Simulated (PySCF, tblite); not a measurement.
# heptafluoropropyl bromide (C₃BrF₇): geometry, infrared bands, NMR shifts, spin-spin couplings and electronic excitations

What infrared bands, NMR shifts, spin-spin couplings and electronic excitations should heptafluoropropyl bromide (C₃BrF₇) (`FC(F)(F)C(F)(F)C(F)(F)Br`) show?

Programs: tblite 0.8.0 and PySCF 2.14.0, with density-fitted response routines of our own. Each step states its level of theory. These are calculated values for one molecule in the gas phase, unless marked as measured. Atoms count from 0, in the outputs and in this text.

## 1. Starting geometry

11 atoms, charge 0, multiplicity 1; geometry from: force field or distance geometry start.

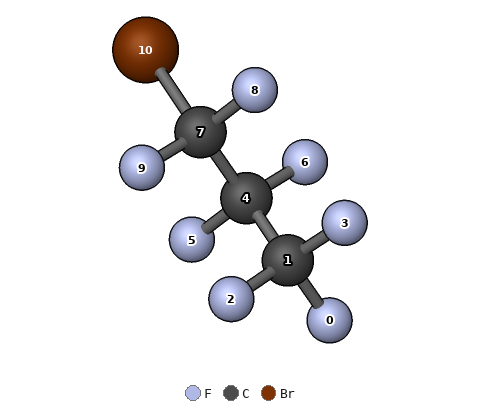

As it starts; fluorine light blue, carbon dark grey, bromine brown, atoms numbered; sticks join atoms by distance.

## 2. Geometry optimisation with GFN2-xTB

The job: settings as JSON, then the geometry in Å.

```
{"job": {"kind": "relax", "xc": "GFN2-xTB", "basis": "xTB"}, "charge": 0, "multiplicity": 1}
F     -2.324300     0.173400    -0.726900
C     -1.283700     0.124400     0.117800
F     -1.312500     1.247400     0.872700
F     -1.516400    -0.908500     0.957000
C      0.022900    -0.031700    -0.616200
F      0.191000     1.010400    -1.493400
F      0.002700    -1.154100    -1.398300
C      1.157500    -0.081500     0.386900
F      1.004000    -1.129800     1.242600
F      1.188200     1.035000     1.149900
Br     2.876000    -0.282400    -0.518000
```

Started as:

```bash
OMP_NUM_THREADS=2 python probes_run.py task.json out
```

This one command runs all jobs of the session in turn.

Standard output:

```text
step      E/eV     max force
  0   -1186.32627    2.131
  1   -1186.43578    0.409
  2   -1186.44318    0.283
  3   -1186.45357    0.176
  4   -1186.45689    0.178
  5   -1186.46296    0.188
  6   -1186.46597    0.150
  7   -1186.46766    0.101
  8   -1186.46864    0.095
  9   -1186.47001    0.112
 10   -1186.47168    0.130
 11   -1186.47325    0.102
 12   -1186.47433    0.082
 13   -1186.47516    0.075
 14   -1186.47593    0.081
 15   -1186.47658    0.073
 16   -1186.47702    0.051
 17   -1186.47730    0.047
 18   -1186.47748    0.036
 19   -1186.47760    0.030
 20   -1186.47767    0.020
 21   -1186.47772    0.019
 22   -1186.47776    0.018
 23   -1186.47780    0.017
 24   -1186.47783    0.014
 25   -1186.47784    0.010
```

The steps of the relaxation:

| step | energy from step 0 (eV) | largest force (eV/Å) |
| --- | --- | --- |
| 0 | 0.0000 | 2.1310 |
| 1 | -0.1095 | 0.4093 |
| 2 | -0.1169 | 0.2830 |
| 3 | -0.1273 | 0.1760 |
| 4 | -0.1306 | 0.1781 |
| 5 | -0.1367 | 0.1883 |
| 6 | -0.1397 | 0.1498 |
| 7 | -0.1414 | 0.1011 |
| 8 | -0.1424 | 0.0955 |
| 9 | -0.1437 | 0.1122 |
| 10 | -0.1454 | 0.1299 |
| 11 | -0.1470 | 0.1020 |
| 12 | -0.1481 | 0.0824 |
| 13 | -0.1489 | 0.0754 |
| 14 | -0.1497 | 0.0814 |
| 15 | -0.1503 | 0.0734 |
| 16 | -0.1508 | 0.0512 |
| 17 | -0.1510 | 0.0471 |
| 18 | -0.1512 | 0.0356 |
| 19 | -0.1513 | 0.0298 |
| 20 | -0.1514 | 0.0202 |
| 21 | -0.1515 | 0.0186 |
| 22 | -0.1515 | 0.0184 |
| 23 | -0.1515 | 0.0175 |
| 24 | -0.1516 | 0.0142 |
| 25 | -0.1516 | 0.0099 |

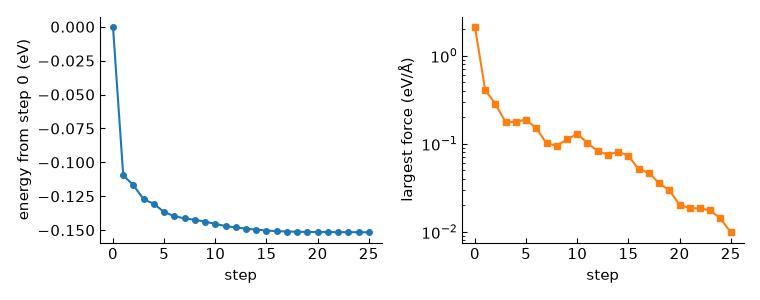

Energy and force, step by step.

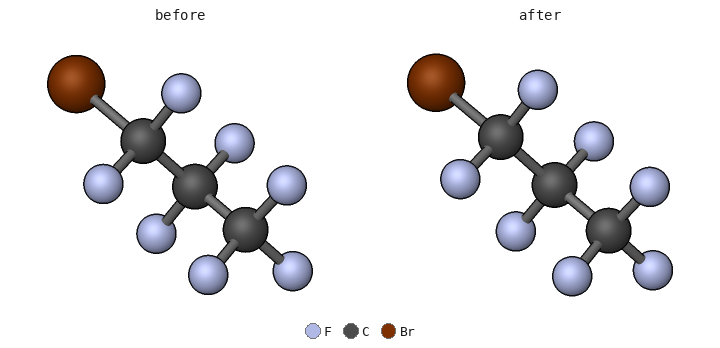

The geometry before (left) and after (right).

Distances of close pairs at the start and the end, largest changes first:

| bond | before (Å) | after (Å) | change (Å) |
| --- | --- | --- | --- |
| C1–C4 | 1.507 | 1.560 | +0.053 |
| C4–C7 | 1.515 | 1.548 | +0.033 |
| C7–F8 | 1.362 | 1.333 | -0.029 |
| C4–F5 | 1.372 | 1.343 | -0.029 |
| C1–F2 | 1.353 | 1.328 | -0.025 |
| C4–F6 | 1.368 | 1.343 | -0.025 |
| C1–F3 | 1.351 | 1.329 | -0.023 |
| C7–F9 | 1.353 | 1.333 | -0.020 |

The end geometry stands in the next job.

## 3. Infrared spectrum with GFN2-xTB

The job: settings as JSON, then the geometry in Å.

```
{"job": {"kind": "ir", "xc": "GFN2-xTB", "basis": "xTB"}, "charge": 0, "multiplicity": 1}
F     -2.327850     0.176161    -0.778807
C     -1.355834     0.127485     0.121494
F     -1.398901     1.243998     0.840027
F     -1.592012    -0.898039     0.932337
C      0.025916    -0.027304    -0.585121
F      0.199571     1.009129    -1.422102
F      0.005606    -1.147367    -1.326561
C      1.218159    -0.091681     0.400386
F      1.078194    -1.124141     1.231195
F      1.269703     1.016850     1.138114
Br     2.882874    -0.282421    -0.576925
```

Standard output:

```text
mode    cm-1     km/mol
  1      -5.1      0.06
  2      47.9      0.00
  3      93.6      1.51
  4     148.9      3.59
  5     166.4      9.47
  6     185.6      0.01
  7     259.8      2.34
  8     261.3      0.35
  9     284.3     26.05
 10     319.3      4.88
 11     347.5      0.38
 12     354.8      4.73
 13     467.3      3.06
 14     473.7     28.85
 15     530.5     16.03
 16     552.3      4.30
 17     612.3     64.74
 18     669.9     60.76
 19     762.6     45.47
 20     991.6     21.41
 21    1081.3    230.02
 22    1094.0     20.80
 23    1110.0     52.28
 24    1121.7    228.95
 25    1132.4    552.84
 26    1151.5    166.37
 27    1198.6     43.73
```

Which atoms move in the most intense modes:

| cm⁻¹ | km/mol | atoms |
| --- | --- | --- |
| 612 | 64.7 | F9 12 %, F8 12 %, C4 10 %, F6 10 % |
| 670 | 60.8 | C7 19 %, F6 13 %, F5 13 %, F2 12 % |
| 763 | 45.5 | C7 47 %, F0 16 % |
| 1081 | 230.0 | C7 29 %, C4 19 %, C1 14 % |
| 1110 | 52.3 | C4 71 %, F6 11 %, F5 11 % |
| 1122 | 228.9 | C1 62 % |
| 1132 | 552.8 | C1 55 %, C7 14 % |
| 1152 | 166.4 | C1 38 %, C4 25 %, C7 23 % |

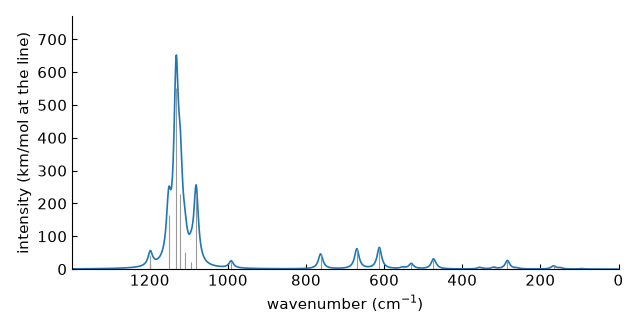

The infrared spectrum from these modes, unscaled. Lines are broadened to a width of 14 cm⁻¹ (Lorentzian).

## 4. Relaxing the molecule at PBE0-D3(BJ)/def2-SVP

The job: settings as JSON, then the geometry in Å.

```
{"job": {"xc": "PBE0", "basis": "def2-SVP", "d3": "d3bj", "grid": 1, "shake": 0.01, "kind": "geom"}, "charge": 0, "multiplicity": 1}
F     -2.307440     0.150600    -0.774630
C     -1.361510     0.122960     0.119340
F     -1.419100     1.241680     0.831370
F     -1.558780    -0.895780     0.928810
C      0.023100    -0.033980    -0.595670
F      0.195660     1.013950    -1.424490
F      0.015180    -1.149370    -1.326320
C      1.233620    -0.086230     0.395330
F      1.076370    -1.118740     1.250550
F      1.267010     1.014410     1.148140
Br     2.874010    -0.285340    -0.568100
```

Standard output:

```text
step   0  E = -3385.36273759  max force = 0.017441
step   1  E = -3385.36424040  max force = 0.008015
step   2  E = -3385.36483388  max force = 0.002407
step   3  E = -3385.36489632  max force = 0.000967
step   4  E = -3385.36490737  max force = 0.000306
optimisation converged
```

It took 33 s on 2 threads of Intel Xeon 6975P-C, shared host; peak memory 0.91 GiB.

Relaxation path:

| step | energy from step 0 (eV) | largest force component (eV/Å) |
| --- | --- | --- |
| 0 | 0.0000 | 0.8969 |
| 1 | -0.0409 | 0.4121 |
| 2 | -0.0570 | 0.1238 |
| 3 | -0.0587 | 0.0497 |
| 4 | -0.0590 | 0.0157 |

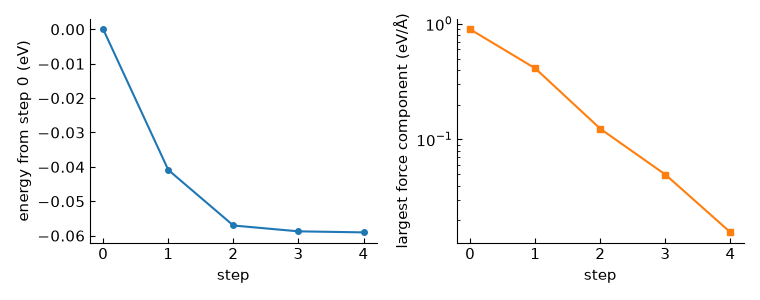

Energy and largest force along the relaxation.

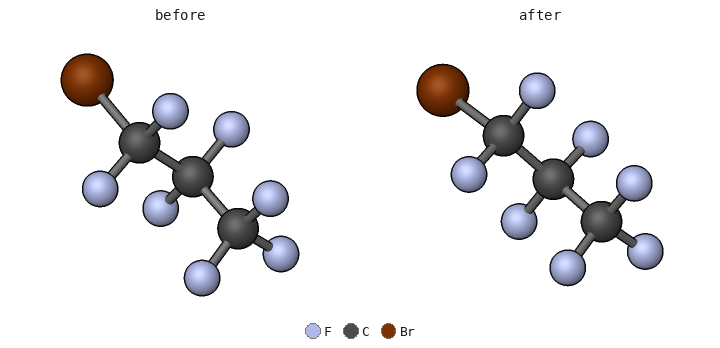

Before and after, at one scale.

Close pairs (by a distance rule), those that changed most:

| bond | before (Å) | after (Å) | change (Å) |
| --- | --- | --- | --- |
| C7–F8 | 1.350 | 1.326 | -0.024 |
| F0–C1 | 1.302 | 1.324 | +0.022 |
| C7–Br10 | 1.913 | 1.933 | +0.020 |
| C4–C7 | 1.565 | 1.548 | -0.017 |
| C1–C4 | 1.566 | 1.551 | -0.015 |
| C4–F5 | 1.347 | 1.334 | -0.013 |
| C1–F3 | 1.316 | 1.324 | +0.008 |
| C7–F9 | 1.334 | 1.328 | -0.006 |

The final coordinates are the input of the step that follows.

| at the end point | value |
| --- | --- |
| point group (found at 0.08 Å tolerance) | C1 |
| rotational constants (GHz, main isotopes) | 1.601, 0.528, 0.503 |
| dipole moment (D) | 0.41 |

## 5. Shielding tensors: PBE0/pcSseg-1

The job: settings as JSON, then the geometry in Å.

```
{"job": {"kind": "nmr", "xc": "PBE0", "basis": "pcSseg-1"}, "charge": 0, "multiplicity": 1}
F     -2.355436     0.124095    -0.598535
C     -1.340070     0.042837     0.247014
F     -1.400639     1.060089     1.090676
F     -1.435196    -1.090203     0.924889
C     -0.018612     0.090843    -0.563552
F      0.047964     1.291511    -1.142183
F     -0.080763    -0.856887    -1.499878
C      1.258924    -0.134690     0.281583
F      1.237752    -1.357887     0.793891
F      1.292919     0.747813     1.272815
Br     2.830198     0.071208    -0.824933
```

Method: GIAO PBE0/pcSseg-1 NMR shielding, non-relativistic, gas phase.

Standard output:

```text
coarse grid: 59976 points
cycle   1  E = -3385.6293444986  dE =  9.569e-01  |g| = 1.506e+00  |ddm| = 3.176e+00
cycle   2  E = -3385.1067580449  dE =  5.226e-01  |g| = 2.325e+00  |ddm| = 1.952e+00
cycle   3  E = -3385.9455061692  dE = -8.387e-01  |g| = 2.047e-01  |ddm| = 1.339e+00
cycle   4  E = -3385.9495665043  dE = -4.060e-03  |g| = 8.295e-02  |ddm| = 1.718e-01
cycle   5  E = -3385.9504226406  dE = -8.561e-04  |g| = 2.261e-02  |ddm| = 7.271e-02
cycle   6  E = -3385.9505095027  dE = -8.686e-05  |g| = 3.621e-03  |ddm| = 1.663e-02
cycle   7  E = -3385.9505112979  dE = -1.795e-06  |g| = 1.040e-03  |ddm| = 3.234e-03
final grid: 127928 points
cycle   8  E = -3385.9503985983  dE =  4.586e-08  |g| = 1.351e-03  |ddm| = 1.918e-03
cycle   9  E = -3385.9503983604  dE =  2.379e-07  |g| = 1.890e-03  |ddm| = 1.901e-03
cycle  10  E = -3385.9503988632  dE = -5.028e-07  |g| = 1.069e-04  |ddm| = 1.060e-03
cycle  11  E = -3385.9503988651  dE = -1.882e-09  |g| = 1.393e-05  |ddm| = 8.646e-05
cycle  12  E = -3385.9503988651  dE = -1.910e-11  |g| = 5.044e-06  |ddm| = 1.412e-05
converged SCF energy = -3385.9503988651

GIAO shielding tensors (ppm)
atom      isotropic    diamagn.    paramagn.     s11        s22        s33       span
  0 F      268.729     469.273    -200.544    198.773    259.259    348.155    149.381
  1 C       60.655     239.794    -179.139     50.200     63.739     68.026     17.826
  2 F      267.149     471.625    -204.476    197.862    266.560    337.026    139.164
  3 F      268.923     472.084    -203.161    200.633    267.548    338.588    137.956
  4 C       74.610     243.050    -168.439     58.551     82.126     83.154     24.603
  5 F      312.311     471.223    -158.912    240.849    332.925    363.160    122.311
  6 F      315.841     471.198    -155.356    242.202    336.952    368.370    126.168
  7 C       47.468     237.562    -190.093     30.293     40.722     71.390     41.096
  8 F      245.147     471.405    -226.257    167.024    260.235    308.182    141.159
  9 F      247.794     471.768    -223.974    169.462    264.879    309.040    139.578
 10 Br    1817.752    3119.805   -1302.054   1083.493   1414.289   2955.473   1871.980
```

Run time: 20 s. Hardware: 2 threads of Intel Xeon 6975P-C, shared host; peak memory 1.9 GiB.

Shifts follow as δ = σ(reference) − σ, with reference shieldings (ppm) from runs at the same level and on the same kind of geometry: 13C TMS 184.4, 19F CFCl3 177.2, 79Br HBr 2584. The references are single molecules in the gas phase, so shifts against H2O, NH3, PH3, H3PO4 or CFCl3 are not on the usual liquid scales and can be off by tens of ppm. Atoms listed in one row are averaged.

| atoms | environment | σ (ppm) | δ (ppm) | δ scaled to CDCl3 |
| --- | --- | --- | --- | --- |
| C7 | fully substituted sp3 carbon bonded to Br and 2 F | 47.5 | 136.9 | 119.1 |
| C1 | CF3 carbon | 60.7 | 123.8 | 119.7 |
| C4 | fully substituted sp3 carbon bonded to 2 F | 74.6 | 109.8 | 106.1 |
| F8, F9 | fluorine of a CF2 group | 246.5 | -69.2 | – |
| F0, F2, F3 | fluorine of a CF3 group | 268.3 | -91.0 | – |
| F5, F6 | fluorine of a CF2 group | 314.1 | -136.8 | – |
| Br10 | bromine bonded to C | 1818 | 767 | – |

The scaled column applies a straight-line fit of computed shieldings to shifts measured in CDCl3, with any fitted terms for Cl, Br or S neighbours, and one for carbons that bear F (root-mean-square error 0.21 ppm for H, 2.0 ppm for C).

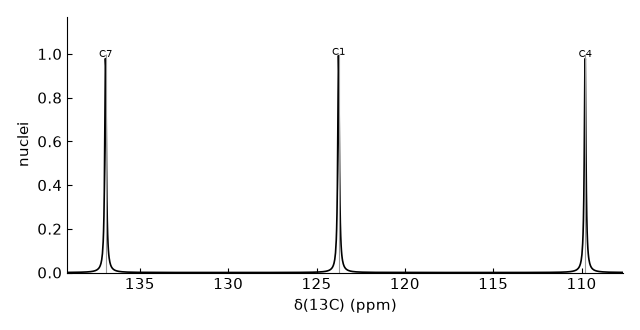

13C lines at the computed shifts, without couplings. Lines are broadened to a width of 0.11 ppm (Lorentzian).

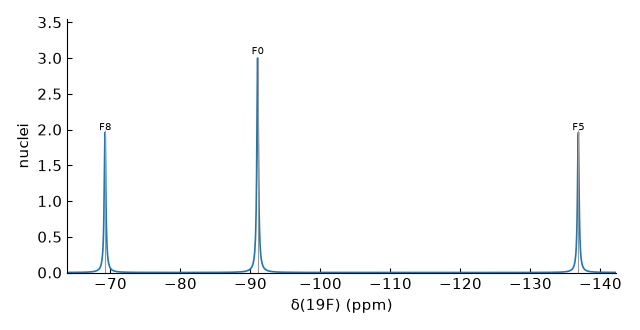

19F lines at the computed shifts, without couplings. Lines are broadened to a width of 0.27 ppm (Lorentzian).

The run also stored atomic charges by several schemes (e):

| atoms | Mulliken | IAO | Hirshfeld | ESP fit |
| --- | --- | --- | --- | --- |
| F0, F2, F3 | -0.24 | -0.26 | -0.08 | -0.17 |
| C1 | 0.84 | 0.79 | 0.24 | 0.63 |
| C4 | 0.42 | 0.50 | 0.13 | 0.18 |
| F5, F6 | -0.26 | -0.26 | -0.07 | -0.09 |
| C7 | 0.47 | 0.48 | 0.17 | -0.36 |
| F8, F9 | -0.23 | -0.25 | -0.07 | 0.06 |
| Br10 | -0.03 | 0.01 | -0.02 | 0.12 |

Mulliken charges:

| atom | value (e) |
| --- | --- |
| F0 | -0.24 |
| C1 | 0.84 |
| F2 | -0.24 |
| F3 | -0.24 |
| C4 | 0.42 |
| F5 | -0.26 |
| F6 | -0.26 |
| C7 | 0.47 |
| F8 | -0.23 |
| F9 | -0.23 |
| Br10 | -0.03 |

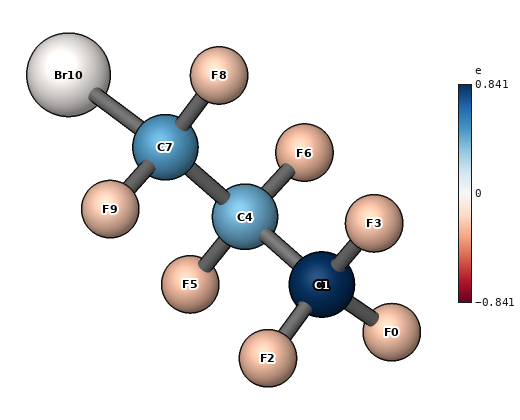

Mulliken charges, as colours on the atoms.

Mayer bond orders: F0–C1 1.03, C1–F2 1.03, C1–F3 1.03, C1–C4 0.89, C4–F5 0.97, C4–F6 0.98, C4–C7 0.81, C7–F8 1.00, C7–F9 1.00, C7–Br10 1.05.

The fields below are evaluated on a grid from the run's orbitals.

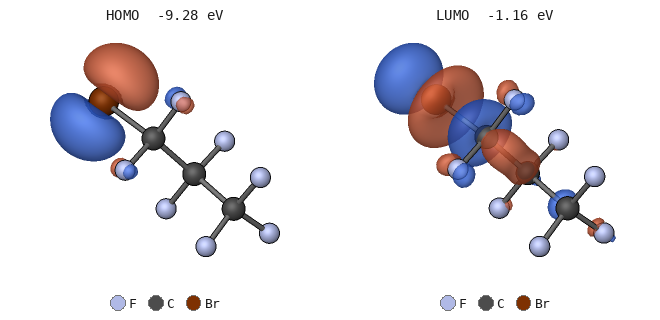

Frontier orbitals at PBE0/pcSseg-1; each surface holds 70 % of the orbital's density, blue and red mark the sign.

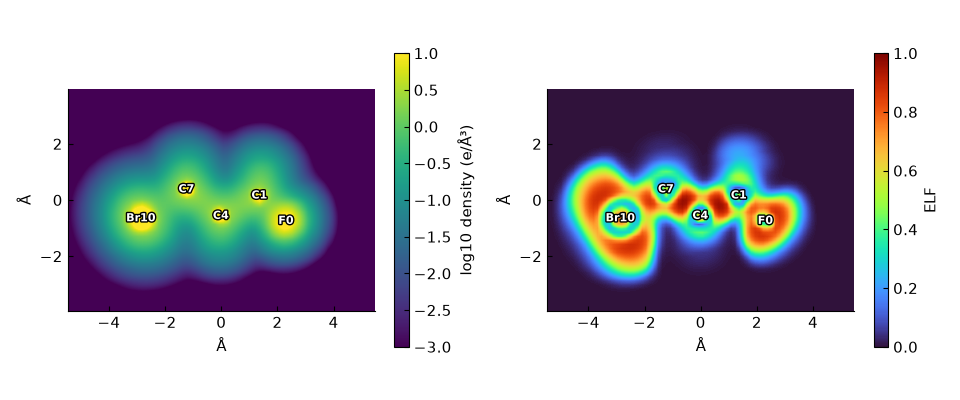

Density (left) and ELF (right) in a plane through or near 5 of the atoms.

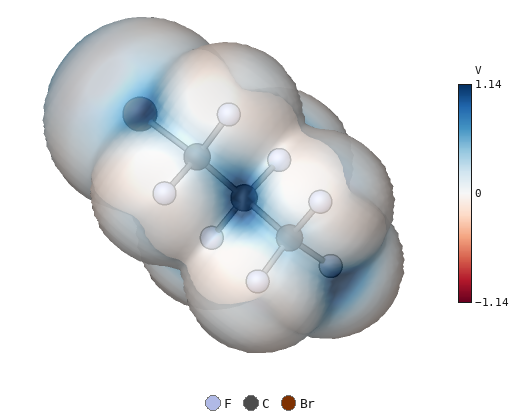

The potential that a unit positive charge feels on the 0.002 e/bohr³ surface, from -0.16 V near F5 to 1.14 V near Br10.

(Part 1 of 2 ends here.)
